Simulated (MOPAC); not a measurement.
Excited-state calculation, with input and output: RuNHO$_{3}$ (part 1 of 2)

The run: excited-state calculation of RuNHO$_{3}$ (RuO3(NH)). Method and program: INDO/S, RHF (MOPAC 23.2.5).

The geometry was optimised with PM6.

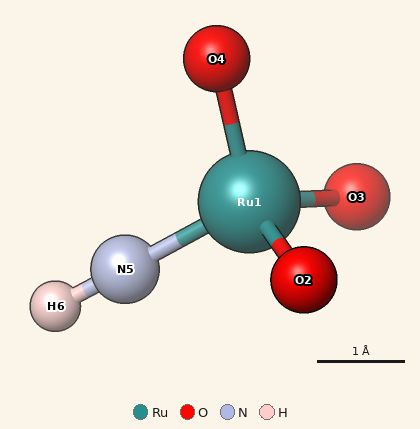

Figure 1. The structure (ball-and-stick view, seen at a tilt; atoms are numbered from 1 in the order of the input). Sticks mark near contacts. Bond lengths as drawn: H–N 0.98 Å, N–Ru 1.75 Å and O–Ru 1.78 Å.

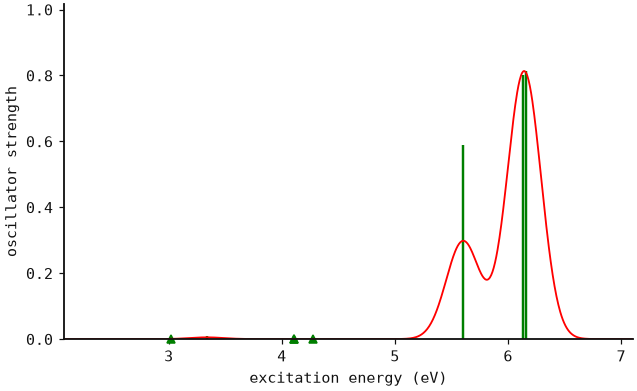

Figure 2. Computed excitations as sticks (degenerate states added up, dark ones marked on the axis), with a Gaussian envelope of 0.35 eV full width at half maximum, scaled to the tallest. Of the 9 states the lowest lies at 3.02 eV (f = 0.000); the strongest line is at 6.16 eV, or 201 nm (f = 0.813).

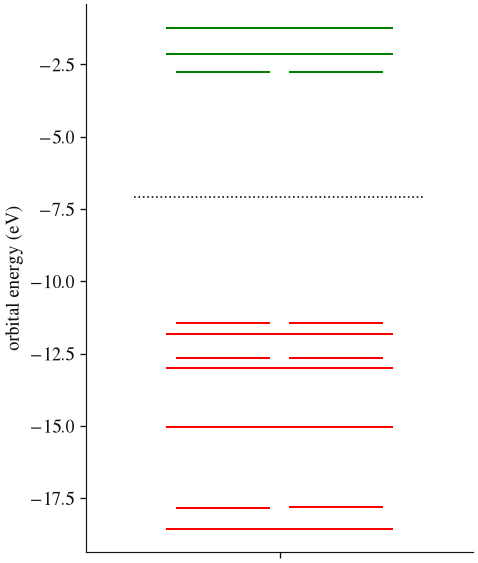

Figure 3. Orbital energies near the frontier; the dotted line parts filled from empty levels, and levels within 0.02 eV of each other stand side by side. Highest filled −11.43 eV, lowest empty −2.75 eV, 8.68 eV apart.

These pictures come from the run below.

## Input file (calc.mop)
```
INDO C.I.=8 MAXCI=100 CIS WRTCI=20 1SCF AUX(PRECISION=6) THREADS=1


Ru     0.000000 1     0.000000 1     0.000000 1
O      1.777746 1     0.000000 1     0.000000 1
O     -0.578269 1     1.680917 1     0.000000 1
O     -0.577402 1    -0.808106 1     1.474134 1
N     -0.596410 1    -0.837958 1    -1.416863 1
H     -0.938134 1    -1.307833 1    -2.203827 1
```

Launched with:
```bash
mopac calc.mop
```

## Log
```
MOPAC v23.2.5
INDO CALCULATION RESULTS

 *  INDO       - The INDO Hamiltonian to be used
 *  MAXCI =  100 maximum CI states computed
 *  WRTCI =   20 maximum CI states printed
 *  CIS        - C.I. USES 1 ELECTRON EXCITATIONS ONLY
 *  C.I.=8     - 8 M.O.S TO BE USED IN C.I.
 *  1SCF       - DO 1 SCF AND THEN STOP
 *  THREADS=1  - MULTI-THREADING NOT USED
 *  AUX        - OUTPUT AUXILIARY INFORMATION
 *  WARNING: Specified print options may not behave as expected with INDO
INDO C.I.=8 MAXCI=100 CIS WRTCI=20 1SCF AUX(PRECISION=6) THREADS=1

   ATOM   CHEMICAL          X               Y               Z
  NUMBER   SYMBOL      (ANGSTROMS)     (ANGSTROMS)     (ANGSTROMS)

     1      Ru          0.00000000  *   0.00000000  *   0.00000000  *
     2       O          1.77774600  *   0.00000000  *   0.00000000  *
     3       O         -0.57826900  *   1.68091700  *   0.00000000  *
     4       O         -0.57740200  *  -0.80810600  *   1.47413400  *
     5       N         -0.59641000  *  -0.83795800  *  -1.41686300  *
     6       H         -0.93813400  *  -1.30783300  *  -2.20382700  *

          CARTESIAN COORDINATES

    NO.       ATOM           X           Y           Z

     1        Ru          0.0000      0.0000      0.0000
     2         O          1.7777      0.0000      0.0000
     3         O         -0.5783      1.6809      0.0000
     4         O         -0.5774     -0.8081      1.4741
     5         N         -0.5964     -0.8380     -1.4169
     6         H         -0.9381     -1.3078     -2.2038

           Empirical Formula: H N O3 Ru  =     6 atoms

      MOLECULAR POINT GROUP   :   C3v

      RHF CALCULATION, NO. OF DOUBLY OCCUPIED LEVELS = 16

 ALL CONVERGERS ARE NOW FORCED ON
 SHIFT=10, PULAY ON, CAMP-KING ON
 AND ITERATION COUNTER RESET

 Summary of symmetry occupancy in each shell:

 SHELL
    1   16
    v   10
 TOTAL  26

                     MOLECULAR ORBITALS

    ROOT NO.    1           2           3           4           5           6

           -35.81349   -35.80275   -35.50633   -35.08546   -20.48711   -18.57645

  S Ru   1   0.00272    -0.00745     0.33924     0.10483     0.10617     0.00037
 PX Ru   1  -0.04196     0.25706     0.04107    -0.08387    -0.00760    -0.01858
 PY Ru   1  -0.22778    -0.08814     0.04876    -0.11667    -0.01179     0.00890
 PZ Ru   1   0.15409    -0.06010     0.07981    -0.19665    -0.02086     0.00334
 Z2 Ru   1   0.20269    -0.07516    -0.05415     0.10874     0.27848    -0.09966
 X2 Ru   1   0.06436     0.27674     0.01625    -0.02265    -0.05676     0.03839
 XY Ru   1   0.13641     0.05295    -0.03004     0.06397     0.15971     0.16832
 XZ Ru   1  -0.09229     0.03631    -0.04896     0.10759     0.27006     0.59507
 YZ Ru   1  -0.12938     0.05024    -0.06847     0.15073     0.38455    -0.41121

  S  O   2  -0.11564     0.71846     0.54169    -0.10029     0.04238    -0.02562
 PX  O   2   0.01321    -0.08141    -0.04479     0.01292     0.06409    -0.05829
 PY  O   2   0.00047     0.00048    -0.00029    -0.00136     0.05502     0.09632
 PZ  O   2  -0.00041     0.00061    -0.00044    -0.00233     0.09290     0.32690

  S  O   3  -0.56831    -0.48188     0.51806    -0.09774     0.04176     0.02031
 PX  O   3  -0.02088    -0.01819     0.01338    -0.00539     0.03232     0.03460
 PY  O   3   0.06078     0.05081    -0.03991     0.01151     0.07775     0.06059
 PZ  O   3  -0.00068    -0.00019    -0.00043    -0.00234     0.09562    -0.31778

  S  O   4   0.69763    -0.27339     0.51214    -0.09673     0.04118     0.00688
 PX  O   4   0.02573    -0.01048     0.01317    -0.00536     0.03324     0.19355
 PY  O   4   0.03632    -0.01374     0.01849    -0.00752     0.04775    -0.23012
 PZ  O   4  -0.06479     0.02512    -0.03464     0.00887     0.11401    -0.03159

  S  N   5   0.00034    -0.00155     0.15968     0.81126     0.13108    -0.00063
 PX  N   5   0.00003     0.00003    -0.00885    -0.03892     0.22833    -0.30960
 PY  N   5   0.00014     0.00015    -0.01214    -0.05276     0.31445     0.14244
 PZ  N   5  -0.00019     0.00028    -0.02036    -0.08777     0.52769     0.05058

  S  H   6   0.00024    -0.00094     0.08699     0.42349    -0.40092    -0.00124

    ROOT NO.    7           8           9          10          11          12

           -18.57211   -17.83310   -17.81930   -15.03632   -12.99459   -12.65692

  S Ru   1   0.00015     0.00001    -0.00015    -0.12039    -0.14527    -0.00122
 PX Ru   1  -0.00543     0.05965    -0.13660     0.09566    -0.03546    -0.20691
 PY Ru   1  -0.01668     0.11373     0.08016     0.13439    -0.05365     0.07816
 PZ Ru   1   0.01312    -0.09305     0.01078     0.22730    -0.09109     0.03904
 Z2 Ru   1  -0.42139     0.42897    -0.04798     0.17249     0.03834    -0.00032
 X2 Ru   1  -0.21533    -0.04329     0.63852    -0.03542    -0.00826    -0.02222
 XY Ru   1   0.55391     0.35311     0.18032     0.09862     0.02161     0.00610
 XZ Ru   1  -0.12322    -0.23129    -0.05589     0.16764     0.03643     0.02751
 YZ Ru   1   0.13040    -0.30180     0.09432     0.23719     0.05237    -0.02279

  S  O   2  -0.00746     0.07535    -0.17227     0.04433     0.08566     0.11297
 PX  O   2  -0.01704     0.17251    -0.39585     0.17612     0.48694     0.46951
 PY  O   2   0.29497     0.22981     0.13400     0.20021    -0.13450     0.20552
 PZ  O   2  -0.06133    -0.16414    -0.01493     0.33996    -0.22802     0.14332

  S  O   3  -0.01925     0.11159     0.15174     0.04320     0.08710    -0.07595
 PX  O   3   0.30453     0.10158    -0.28418     0.13437    -0.28250    -0.27780
 PY  O   3   0.05846     0.30594     0.27208     0.22919     0.42555    -0.42812
 PZ  O   3   0.09561    -0.15534     0.05221     0.34317    -0.22720     0.04813

  S  O   4   0.02808    -0.18758     0.02116     0.04236     0.08716    -0.03416
 PX  O   4  -0.23825     0.13878    -0.26710     0.13723    -0.28221    -0.38243
 PY  O   4  -0.21257     0.25370     0.15055     0.19308    -0.40305     0.29137
 PZ  O   4  -0.13325    -0.32651     0.03678     0.36521     0.26544    -0.15999

  S  N   5  -0.00087     0.00042    -0.00056    -0.15878    -0.04859    -0.00123
 PX  N   5  -0.09046     0.07393    -0.17072    -0.12571    -0.01354    -0.32467
 PY  N   5  -0.26765     0.14029     0.10009    -0.17325    -0.02581     0.12522
 PZ  N   5   0.19872    -0.11592     0.01393    -0.29085    -0.04421     0.06496

  S  H   6  -0.00036     0.00030    -0.00005     0.23616     0.02092     0.00025

    ROOT NO.   13          14          15          16          17          18

           -12.65677   -11.83113   -11.43228   -11.42860    -2.75500    -2.75290

  S Ru   1   0.00016    -0.00000    -0.00038    -0.00059     0.00040     0.00030
 PX Ru   1   0.04481    -0.00056     0.00180     0.05842     0.02433     0.05975
 PY Ru   1   0.18160     0.00177     0.05286    -0.01203     0.05016    -0.03483
 PZ Ru   1  -0.12535    -0.00081    -0.03182    -0.01667    -0.04126    -0.00764
 Z2 Ru   1   0.00405     0.00016     0.08563     0.04558    -0.24325    -0.03597
 X2 Ru   1   0.00699     0.00018     0.04725    -0.05493    -0.18094    -0.11967
 XY Ru   1  -0.03739     0.00050    -0.02828    -0.04299     0.56732     0.04414
 XZ Ru   1   0.01529    -0.00032     0.01343    -0.07436    -0.11726     0.51221
 YZ Ru   1   0.00213    -0.00007    -0.05297     0.02894    -0.01210    -0.38472

  S  O   2  -0.02438     0.00025    -0.00017    -0.00730    -0.00067    -0.00162
 PX  O   2  -0.10129     0.00123    -0.00233    -0.09817    -0.03531    -0.08605
 PY  O   2   0.39532     0.49954    -0.08360     0.32207    -0.38420    -0.00745
 PZ  O   2  -0.28998    -0.29585     0.07249     0.53681     0.09725    -0.31598

  S  O   3  -0.08495    -0.00074    -0.00604     0.00383    -0.00100     0.00101
 PX  O   3   0.30906    -0.46798     0.23821    -0.24822    -0.33290    -0.11369
 PY  O   3  -0.26732    -0.16502    -0.00645    -0.02920    -0.17533     0.04192
 PZ  O   3  -0.32319     0.29360     0.48558    -0.23360     0.00688     0.33536

  S  O   4   0.10848     0.00050     0.00635     0.00345     0.00129     0.00001
 PX  O   4  -0.16534     0.46712    -0.25257    -0.23249     0.15894    -0.31366
 PY  O   4   0.04019    -0.33505    -0.43905    -0.16553     0.12681     0.25862
 PZ  O   4   0.50123     0.00241    -0.23291    -0.12358     0.24632     0.03705

  S  N   5   0.00060    -0.00000     0.00079     0.00163     0.00184     0.00306
 PX  N   5   0.06959    -0.00122     0.01656     0.56829     0.14361     0.35470
 PY  N   5   0.28467     0.00361     0.51728    -0.12276     0.29720    -0.19804
 PZ  N   5  -0.19975    -0.00163    -0.31510    -0.17159    -0.23797    -0.03279

  S  H   6   0.00002     0.00000    -0.00035    -0.00066    -0.00210    -0.00331

    ROOT NO.   19          20          21          22          23          24

            -2.14702    -1.22369    -1.21702     1.04545     3.90182     4.21435

  S Ru   1  -0.00149     0.00006    -0.00030     0.90868     0.01362     0.00011
 PX Ru   1   0.10154     0.13436    -0.25408     0.00219     0.28760     0.09816
 PY Ru   1   0.13884     0.20680     0.17139     0.00377     0.40739     0.71616
 PZ Ru   1   0.23239    -0.18086     0.00710     0.00657     0.67954    -0.47068
 Z2 Ru   1   0.30915     0.48991    -0.01621     0.00162    -0.08923    -0.16850
 X2 Ru   1  -0.06636    -0.03037     0.58166    -0.00014     0.01733    -0.06359
 XY Ru   1   0.18342     0.15514     0.19518     0.00049    -0.05296    -0.12125
 XZ Ru   1   0.30891    -0.19903     0.08353     0.00109    -0.08806     0.07880
 YZ Ru   1   0.42444    -0.28379    -0.04243     0.00192    -0.12311     0.10780

  S  O   2   0.01583     0.01931    -0.03621    -0.16918    -0.09046    -0.03133
 PX  O   2  -0.19428    -0.19306     0.36375     0.10904     0.07156     0.02801
 PY  O   2  -0.15399    -0.14229    -0.13075    -0.00013    -0.03387    -0.05127
 PZ  O   2  -0.25886     0.13694    -0.01993    -0.00035    -0.05656     0.03461

  S  O   3   0.01577     0.02189     0.03502    -0.16930    -0.09178    -0.20589
 PX  O   3  -0.08575    -0.05441     0.24544    -0.03545    -0.05548    -0.07983
 PY  O   3  -0.23021    -0.24917    -0.28557     0.10295     0.05782     0.16701
 PZ  O   3  -0.25433     0.13747     0.00886    -0.00047    -0.05659     0.03800

  S  O   4   0.01566    -0.04147     0.00152    -0.16939    -0.08960     0.23845
 PX  O   4  -0.08664    -0.17236     0.18282    -0.03554    -0.05463     0.07694
 PY  O   4  -0.11455    -0.25451    -0.11765    -0.04998    -0.07686     0.06598
 PZ  O   4  -0.32280     0.29055    -0.01096     0.09007     0.02172    -0.19014

  S  N   5  -0.22176    -0.00031     0.00034    -0.20975     0.38619    -0.00203
 PX  N   5  -0.04811    -0.18602     0.35041    -0.02977    -0.00120    -0.00729
 PY  N   5  -0.07539    -0.28619    -0.23678    -0.04221     0.00054    -0.05254
 PZ  N   5  -0.12891     0.25126    -0.01039    -0.07144     0.00341     0.03426

  S  H   6   0.23311     0.00061    -0.00056     0.02952    -0.23051     0.00119

    ROOT NO.   25          26

             4.22279     6.68162
```

Timing: the MOPAC run behind this (6 atoms in its input) took 0.2 s on one thread of AMD EPYC 9R14 (Zen 4). The host was shared, so the time is rough.
